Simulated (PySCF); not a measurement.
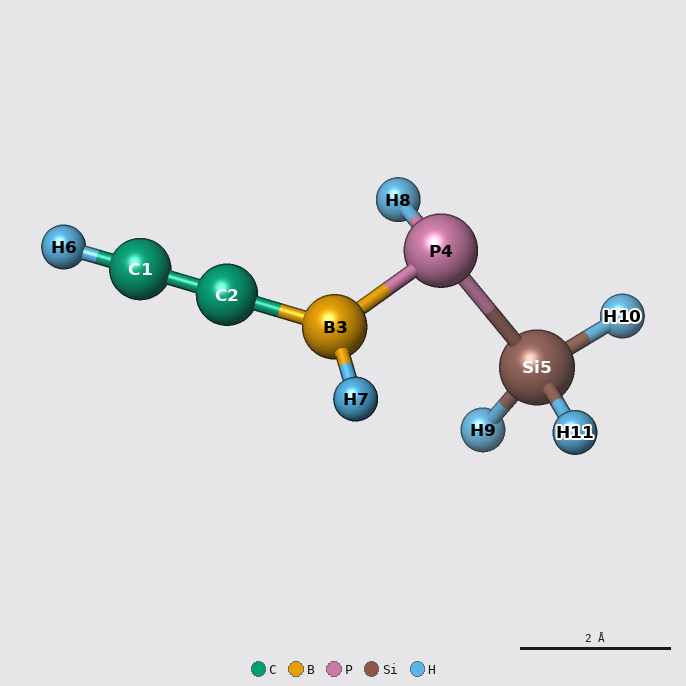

The geometry was computed by an optimisation with PBE0-D3(BJ)/def2-SVP. No frequency run is at hand to confirm it as a minimum.

What are the angles C2–C1–H6, C1–C2–B3, C2–B3–P4, C2–B3–H7, P4–B3–H7, B3–P4–Si5, B3–P4–H8, Si5–P4–H8, P4–Si5–H9, P4–Si5–H10, P4–Si5–H11?

```tsv
angle	degrees
C2–C1–H6	179.5
C1–C2–B3	178.3
C2–B3–P4	121.9
C2–B3–H7	120.5
P4–B3–H7	117.3
B3–P4–Si5	102.4
B3–P4–H8	103.9
Si5–P4–H8	102.8
P4–Si5–H9	113.9
P4–Si5–H10	108.4
P4–Si5–H11	106.0
```

The PBE0-D3(BJ)/def2-SVP geometry optimisation behind this (11 atoms in its input) took 40 s (wall time) on one thread of Arm Neoverse V1, with a peak memory of 0.44 GiB. The host was shared, so the time is rough.
